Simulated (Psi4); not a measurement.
Property calculation of CHCuO

CHCuO (Cu(CO)H), SMILES [H][Cu]<-[C-]#[O+], computed with B97-1/def2-TZVPPD, RKS, DKH3 (Psi4 1.11).

The geometry comes from this level: GFN2-xTB.

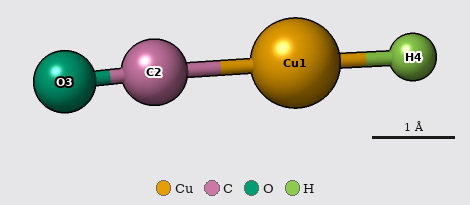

**Figure 1.** The structure (ball-and-stick view, seen at a tilt; atoms are numbered from 1 in the order of the input). Sticks mark near contacts. Bond lengths as drawn: Cu–H 1.49 Å, C–Cu 1.79 Å and C–O 1.14 Å.

**Input (job.inp)**
```
memory 1.6 GB

molecule geom {
  0 1
  Cu    -0.014370     0.018700    -0.804770
  C     -0.004560     0.008270     0.981090
  O      0.032210    -0.031180     2.117060
  H     -0.013280     0.004200    -2.293380
  no_reorient
  no_com
}

set globals {
  basis def2-TZVPPD
  reference rks
  scf_type df
  guess sapgau
  maxiter 80
  relativistic dkh
  dkh_order 3
}

e_tot, wfn = energy('b97-1', return_wfn=True)
oeprop(wfn, 'MAYER_INDICES', 'WIBERG_LOWDIN_INDICES')
print_variables()
```

Run on 1 thread of Intel Xeon (Granite Rapids), 12 GiB of memory available, shared host.

Run as:
```bash
psi4 job.inp job.out -n 1
```

**What the program printed**
```
Psi4 1.11 release

Relativistic analytic gradients are not implemented yet, re-routing to finite differences.

   => Loading Basis Set <=

    Name: DEF2-TZVPPD
    Role: ORBITAL
    Keyword: BASIS

         ---------------------------------------------------------
                                   SCF
                              RKS Reference
                        1 Threads,   1525 MiB Core
         ---------------------------------------------------------

  ==> Geometry <==

    Molecular point group: c1
    Full point group: C1

    Geometry (in Angstrom), charge = 0, multiplicity = 1:

       Center              X                  Y                   Z               Mass
    ------------   -----------------  -----------------  -----------------  -----------------
         CU          -0.014370000000     0.018700000000    -0.804770000000    62.929597720000
         C           -0.004560000000     0.008270000000     0.981090000000    12.000000000000
         O            0.032210000000    -0.031180000000     2.117060000000    15.994914619570
         H           -0.013280000000     0.004200000000    -2.293380000000     1.007825032230

  Running in c1 symmetry.

  Rotational constants: A =   1116.15849  B =      0.13033  C =      0.13031 [cm^-1]
  Rotational constants: A = 33461589.80447  B =   3907.07542  C =   3906.63360 [MHz]
  Nuclear repulsion =  128.136591491432426

  Charge       = 0
  Multiplicity = 1
  Electrons    = 44
  Nalpha       = 22
  Nbeta        = 22

  ==> Algorithm <==

  SCF Algorithm Type is DF.
  DIIS enabled.
  MOM disabled.
  Fractional occupation disabled.
  Guess Type is SAPGAU.
  Energy threshold   = 1.00e-06
  Density threshold  = 1.00e-06
  Integral threshold = 1.00e-12

  ==> Primary Basis <==

  Basis Set: DEF2-TZVPPD
    Blend: DEF2-TZVPPD
    Number of shells: 53
    Number of basis functions: 161
    Number of Cartesian functions: 190
    Spherical Harmonics?: true
    Max angular momentum: 4

  ==> DFT Potential <==

   => LibXC <=

    Version 7.1.2

   => Composite Functional: B97-1 <=

    B97-1 Hyb-GGA Exchange-Correlation Functional

    Deriv               =              1
    GGA                 =           TRUE
    Meta                =          FALSE

    Exchange Hybrid     =           TRUE
    MP2 Hybrid          =          FALSE

   => Exchange-Correlation Functionals <=

    1.0000       Becke 97-1

   => Exact (HF) Exchange <=

    0.2100               HF

   => LibXC Density Thresholds  <==

    XC_HYB_GGA_XC_B97_1:  1.00E-14

   => Molecular Quadrature <=

    Radial Scheme          =       TREUTLER
    Pruning Scheme         =           NONE
    Nuclear Scheme         =       TREUTLER

    Blocking Scheme        =         OCTREE
    BS radius alpha        =              1
    Pruning alpha          =              1
    Radial Points          =             75
    Spherical Points       =            302
    Total Points           =          87949
    Total Blocks           =            720
    Max Points             =            256
    Max Functions          =            159
    Weights Tolerance      =       1.00E-15

   => Loading Basis Set <=

    Name: (DEF2-TZVPPD AUX)
    Role: JKFIT
    Keyword: DF_BASIS_SCF

   => Loading Basis Set <=

    Name: (DEF2-TZVPPD AUX)
    Role: DECON
    Keyword: BASIS_RELATIVISTIC

   => Loading Basis Set <=

    Name: SAP_HELFEM_LARGE
    Role: ORBITAL
    Keyword: SAPGAU_BASIS

  ==> Integral Setup <==

  DFHelper Memory: AOs need 0.089 GiB; user supplied 0.812 GiB.
  SCF_SUBTYPE=INCORE selected. In-core MEM_DF algorithm will be used.
  Using in-core AOs.

  ==> MemDFJK: Density-Fitted J/K Matrices <==

    J tasked:                   Yes
    K tasked:                   Yes
    wK tasked:                   No
    Memory [MiB]:               831
    Algorithm:                 Core
    Schwarz Cutoff:           1E-12
    Mask sparsity (%):       4.5137
    Fitting Condition:        1E-10

   => Auxiliary Basis Set <=

  Basis Set: (DEF2-TZVPPD AUX)
    Blend: DEF2-UNIVERSAL-JKFIT
    Number of shells: 114
    Number of basis functions: 434
    Number of Cartesian functions: 579
    Spherical Harmonics?: true
    Max angular momentum: 6

  Cached 100.0% of DFT collocation blocks in 0.305 [GiB].

    Computing 3-order Douglas-Kroll-Hess integrals.
    Adding Douglas-Kroll-Hess corrections to the potential integrals.
  Minimum eigenvalue in the overlap matrix is 7.6019135163E-05.
  Reciprocal condition number of the overlap matrix is 1.0601413363E-05.
    Using symmetric orthogonalization.

  ==> Pre-Iterations <==

   -------------------------------------------------------
    Irrep   Nso     Nmo     Nalpha   Nbeta   Ndocc  Nsocc
   -------------------------------------------------------
     A        161     161      22      22      22       0
   -------------------------------------------------------
    Total     161     161      22      22      22       0
   -------------------------------------------------------

  ==> Iterations <==

                           Total Energy        Delta E     RMS |[F,P]|

   @DF-RKS iter   1: -1761.21232982291190   -1.76121e+03   2.63390e-02 DIIS/ADIIS
   @DF-RKS iter   2: -1736.34951389707680    2.48628e+01   5.11881e-02 DIIS/ADIIS
   @DF-RKS iter   3: -1763.51361103930526   -2.71641e+01   1.96130e-02 DIIS/ADIIS
   @DF-RKS iter   4: -1757.61836346613495    5.89525e+00   1.81925e-02 DIIS/ADIIS
   @DF-RKS iter   5: -1765.33126299289052   -7.71290e+00   2.84852e-03 DIIS/ADIIS
   @DF-RKS iter   6: -1765.35590615629621   -2.46432e-02   2.62414e-03 DIIS/ADIIS
   @DF-RKS iter   7: -1765.41308375121957   -5.71776e-02   2.97082e-04 DIIS/ADIIS
   @DF-RKS iter   8: -1765.41371565774034   -6.31907e-04   1.03489e-04 DIIS/ADIIS
   @DF-RKS iter   9: -1765.41378857945392   -7.29217e-05   3.10977e-05 DIIS
   @DF-RKS iter  10: -1765.41379555394064   -6.97449e-06   7.23565e-06 DIIS
   @DF-RKS iter  11: -1765.41379579350200   -2.39561e-07   2.98837e-06 DIIS
   @DF-RKS iter  12: -1765.41379584171932   -4.82173e-08   3.46337e-07 DIIS
  Energy and wave function converged.

  ==> Post-Iterations <==

   Electrons on quadrature grid:
      Ntotal   =   43.9999996008 ; deviation = -3.992e-07

    Orbital Energies [Eh]
    ---------------------

    Doubly Occupied:

       1A   -326.042802     2A    -39.656878     3A    -34.390850
       4A    -34.384542     5A    -34.384539     6A    -19.293678
       7A    -10.353805     8A     -4.475609     9A     -2.898162
      10A     -2.884765    11A     -2.884761    12A     -1.205660
      13A     -0.627605    14A     -0.520525    15A     -0.515899
      16A     -0.515720    17A     -0.327273    18A     -0.327148
      19A     -0.325502    20A     -0.317703    21A     -0.317702
      22A     -0.256646

    Virtual:

      23A     -0.091119    24A     -0.091108    25A      0.015304
      26A      0.025173    27A      0.025356    28A      0.046896
      29A      0.067618    30A      0.078255    31A      0.078305
      32A      0.100870    33A      0.147627    34A      0.147734
      35A      0.155895    36A      0.156745    37A      0.156769
      38A      0.193213    39A      0.224684    40A      0.224824
      41A      0.249534    42A      0.249534    43A      0.265722
      44A      0.278195    45A      0.287624    46A      0.287801
      47A      0.375810    48A      0.378016    49A      0.387966
      50A      0.408457    51A      0.462191    52A      0.478744
      53A      0.478745    54A      0.487209    55A      0.487524
      56A      0.524358    57A      0.558916    58A      0.559179
      59A      0.579048    60A      0.681018    61A      0.685401
      62A      0.685748    63A      0.755140    64A      0.755148
      65A      0.762903    66A      0.828460    67A      0.834830
      68A      0.838668    69A      0.875136    70A      0.875263
      71A      0.923158    72A      0.923162    73A      0.974883
      74A      1.035992    75A      1.036050    76A      1.161400
      77A      1.255553    78A      1.334761    79A      1.335963
      80A      1.613001    81A      1.644107    82A      1.644424
      83A      1.661095    84A      1.678886    85A      1.678891
      86A      1.862036    87A      2.088284    88A      2.088994
      89A      2.293821    90A      2.375491    91A      2.577203
      92A      2.577204    93A      2.711790    94A      2.740620
      95A      2.740628    96A      2.813547    97A      2.814206
      98A      2.898381    99A      2.906597   100A      2.906982
     101A      2.991132   102A      2.991137   103A      3.112900
     104A      3.113006   105A      3.177477   106A      3.201845
     107A      3.201917   108A      3.214826   109A      3.215023
     110A      3.257275   111A      3.401028   112A      3.401028
     113A      3.459019   114A      3.462456   115A      3.462687
     116A      3.514709   117A      3.514711   118A      3.648397
     119A      3.648400   120A      3.652395   121A      3.881760
     122A      3.888148   123A      3.888932   124A      3.943578
     125A      3.945139   126A      4.228861   127A      4.229542
     128A      4.324900   129A      4.399315   130A      4.973492
     131A      5.035428   132A      5.035429   133A      5.288574
     134A      5.449350   135A      5.449354   136A      6.249001
     137A      6.251195   138A      6.332116   139A      6.332122
     140A      6.586955   141A      6.769086   142A      6.770062
     143A      7.142102   144A     12.911174   145A     12.911181
     146A     12.913964   147A     12.913966   148A     12.919892
     149A     12.919963   150A     12.940897   151A     12.940906
     152A     13.031947   153A     13.100770   154A     13.100770
     155A     13.107263   156A     13.107285   157A     13.265057
     158A     13.265421   159A     13.635644   160A     22.743464
     161A     43.403097

    Final Occupation by Irrep:
              A
    DOCC [    22 ]
    NA   [    22 ]
    NB   [    22 ]

  @DF-RKS Final Energy: -1765.41379584171932

   => Energetics <=

    Nuclear Repulsion Energy =            128.1365914914324264
    One-Electron Energy =               -2707.5167462169329156
    Two-Electron Energy =                 878.7621623939547817
    DFT Exchange-Correlation Energy =     -64.7958035101735419
    Empirical Dispersion Energy =           0.0000000000000000
    VV10 Nonlocal Energy =                  0.0000000000000000
    Total Energy =                      -1765.4137958417193204

Computation Completed

Properties will be evaluated at   0.000000,   0.000000,   0.000000 [a0]

Properties computed using the SCF density matrix

 Multipole Moments:

 ------------------------------------------------------------------------------------
     Multipole            Electronic (a.u.)      Nuclear  (a.u.)        Total (a.u.)
 ------------------------------------------------------------------------------------

 L = 1.  Multiply by 2.5417464519 to convert [e a0] to [Debye]
 Dipole X            :          0.3722211           -0.3773594           -0.0051383
 Dipole Y            :         -0.6396567            0.6551303            0.0154736
 Dipole Z            :          6.4786935           -5.3076549            1.1710387
 Magnitude           :                                                    1.1711522

 ------------------------------------------------------------------------------------

	total time  =          9 seconds =       0.15 minutes

Properties will be evaluated at   0.000000,   0.000000,   0.000000 [a0]
OEProp: No title given, name of density matrix used for the following properties is 'SCF density'

  Mayer Bond Indices:

  Irrep: 1 Size: 4 x 4

                 1                   2                   3                   4

    1     0.00000000000000    -0.31663159948092     0.12218544599088     1.18112327137022
    2    -0.31663159948092     0.00000000000000     2.34224472290864    -0.25020023232868
    3     0.12218544599088     2.34224472290864     0.00000000000000     0.00053059504522
    4     1.18112327137022    -0.25020023232868     0.00053059504522     0.00000000000000

  Atomic Valences:

 #  #
 Irrep: 1
      1:    0.986677117880177
      2:    1.775412891099040
      3:    2.464960763944745
      4:    0.931453634086752

  Wiberg Bond Indices using Orthogonal Lowdin Orbitals:

  Irrep: 1 Size: 4 x 4

                 1                   2                   3                   4

    1     0.00000000000000     1.39571410501518     0.38871772417021     1.06060374381652
    2     1.39571410501518     0.00000000000000     3.44360995346816     0.17458689326839
    3     0.38871772417021     3.44360995346816     0.00000000000000     0.03035420197503
    4     1.06060374381652     0.17458689326839     0.03035420197503     0.00000000000000

  Atomic Valences:

 #  #
 Irrep: 1
      1:    2.845035573001906
      2:    5.013910951751726
      3:    3.862681879613396
      4:    1.265544839059930

  Variable Map:
  ----------------------------------------------------------------------------
  "CURRENT ENERGY"              =>   -1765.413795841719
  "CURRENT REFERENCE ENERGY"    =>   -1765.413795841719
  "DD SOLVATION ENERGY"         =>       0.000000000000
  "DFT FUNCTIONAL TOTAL ENERGY" =>   -1765.413795841719
  "DFT TOTAL ENERGY"            =>   -1765.413795841719
  "DFT VV10 ENERGY"             =>       0.000000000000
  "DFT XC ENERGY"               =>     -64.795803510174
  "GRID ELECTRONS ALPHA"        =>      21.999999800420
  "GRID ELECTRONS BETA"         =>      21.999999800420
  "GRID ELECTRONS TOTAL"        =>      43.999999600840
  "NUCLEAR REPULSION ENERGY"    =>     128.136591491432
  "ONE-ELECTRON ENERGY"         =>   -2707.516746216933
  "PCM POLARIZATION ENERGY"     =>       0.000000000000
  "PE ENERGY"                   =>       0.000000000000
  "SCF ITERATION ENERGY"        =>   -1765.413795841719
  "SCF ITERATIONS"              =>      12.000000000000
  "SCF TOTAL ENERGY"            =>   -1765.413795841719
  "TWO-ELECTRON ENERGY"         =>     878.762162393955
  "XC GRID RADIAL POINTS"       =>      75.000000000000
  "XC GRID SPHERICAL POINTS"    =>     302.000000000000
  "XC GRID TOTAL POINTS"        =>   87949.000000000000

  Array Variable Map:
  ----------------------------------------------------------------------------
  "CURRENT DIPOLE"              =>      -0.005138310039 ... 1.171038668302 1 by 3
  "SCF DIPOLE"                  =>      -0.005138310039 ... 1.171038668302 1 by 3
  "SCF TOTAL ENERGIES"          =>   -1761.212329822912 ... -1765.413795841719 1 by 12

    Psi4 run time: 0:00:09.72
```

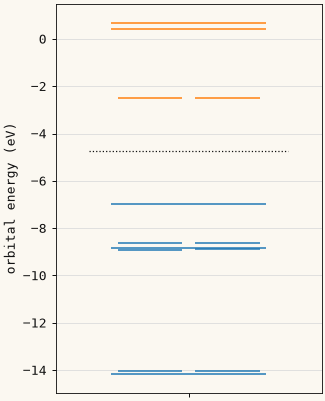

**Figure 2.** Orbital energies near the frontier; the dotted line parts filled from empty levels, and levels within 0.02 eV of each other stand side by side. Highest filled −6.98 eV, lowest empty −2.48 eV, 4.50 eV apart.

**Results in brief**

- outcome: converged
- total energy: −1765.413796 hartree
- basis functions: 161
- HOMO: −6.98 eV
- LUMO: −2.48 eV
- dipole moment: 2.98 D
- wall time: 12 s
- peak memory: 0.66 GiB

**Notes**

Settings chosen away from the usual ones: guess set to sapgau.
